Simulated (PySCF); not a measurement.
# C₇H₈FS (SMILES C/[C]=C\CCC(F)=C=S) (doublet): what the fields show

| atom | x (Å) | y (Å) | z (Å) |
| --- | --- | --- | --- |
| C | 2.1461 | 0.5627 | 0.6666 |
| C | 1.4824 | -0.6733 | 0.3226 |
| C | 0.6013 | -1.3057 | -0.3753 |
| C | -0.3621 | -0.6570 | -1.3674 |
| C | -1.6454 | -0.2160 | -0.6518 |
| C | -1.3566 | 0.8765 | 0.3369 |
| F | -1.1923 | 2.1115 | -0.2354 |
| C | -1.1530 | 0.6989 | 1.6127 |
| S | -0.9924 | 0.3611 | 3.1314 |
| H | 1.5993 | 1.4305 | 0.2770 |
| H | 3.1581 | 0.5787 | 0.2617 |
| H | 2.2025 | 0.6687 | 1.7510 |
| H | 0.4538 | -2.3725 | -0.2516 |
| H | -0.6076 | -1.3797 | -2.1454 |
| H | 0.1123 | 0.2113 | -1.8266 |
| H | -2.0991 | -1.0608 | -0.1322 |
| H | -2.3542 | 0.1772 | -1.3841 |

Geometry: GFN2-xTB.

Method: UKS B3LYP, pcH-1 on C F H S, non-relativistic, mean-field spin-orbit, GIAO (PySCF).

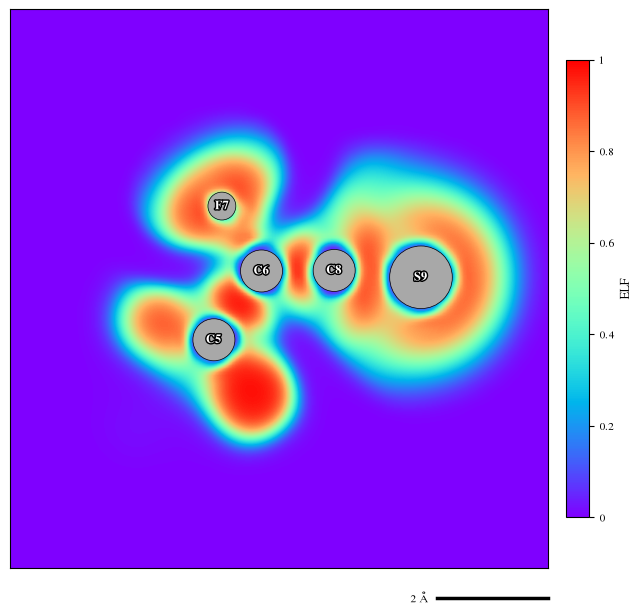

Figure 1. ELF on the plane of atoms C5, C6 and C8. Grey discs cover the atomic cores.

Describe what can be read from this map.

Atoms in the plane: C, F and S.
C–C (1.30 Å): the ELF peaks at about 0.95 between the atoms; a multiple bond.
C–F (1.37 Å): the ELF peaks at about 0.85 between the atoms; a shared but strongly polarised pair.
C–S (1.56 Å): the ELF peaks at about 0.90 between the atoms; a covalent bond.
The ELF also peaks beside S9 and F7, away from the bonds: non-bonding electrons, paired or unpaired.

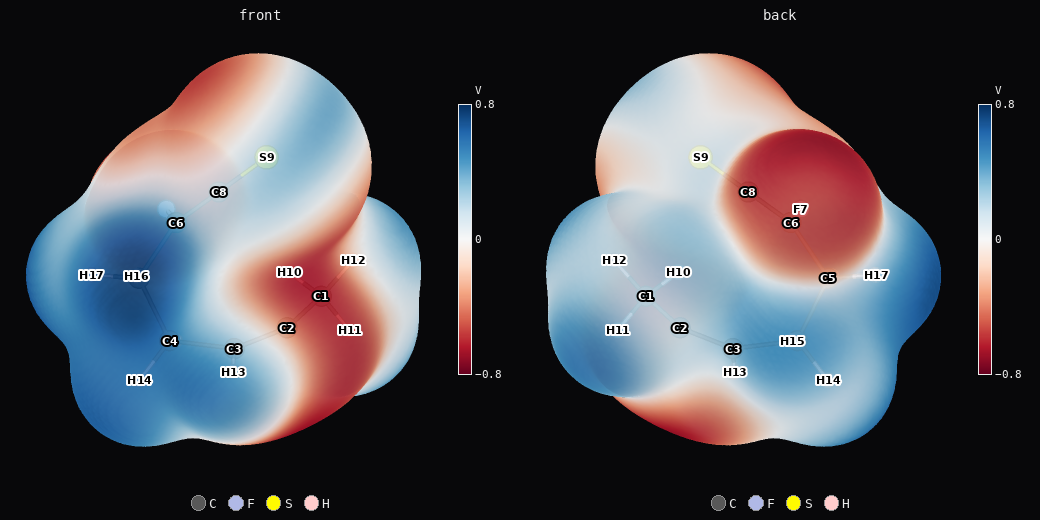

Figure 2. The molecular electrostatic potential painted on the density surface at 0.001 e/bohr³, seen from the front and from behind; red is negative and blue positive.

Describe the electrostatic potential map.

The most negative region (about −0.7 V, or −16 kcal/mol for a unit charge) lies over C2, C3 and F7, the most positive (about +0.7 V, or +16 kcal/mol for a unit charge) over H16.

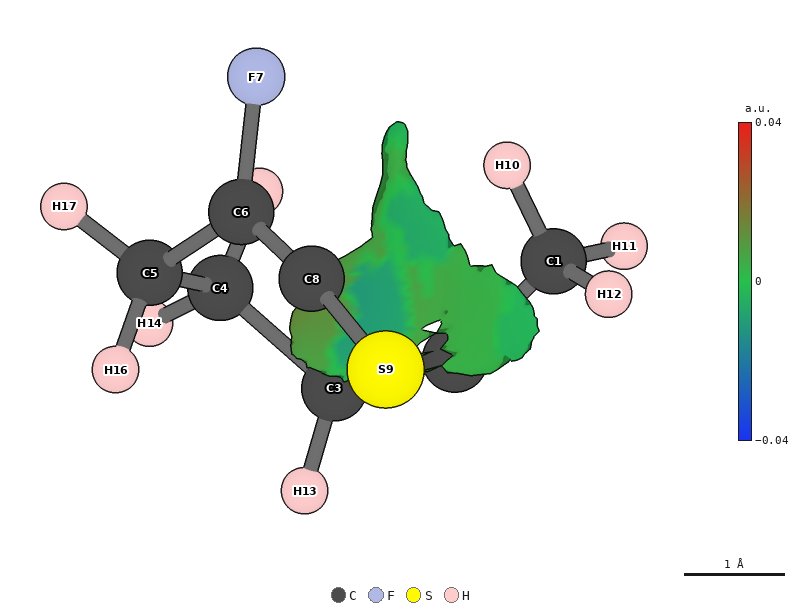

Figure 3. Non-covalent interaction (NCI) plot: the surface where the reduced density gradient is 0.5, for densities under 0.05 a.u., coloured by sign(λ₂)ρ; seen from one side.

Identify the weak interactions.

Between C2 and C3 on one side and C6 and C8 on the other: a weak contact (green).

Run time: the PySCF run behind this (17 atoms in its input) took 2.8 min on one thread of Arm Neoverse V2, with a peak memory of 1.1 GiB. The host was shared, so the time is rough.
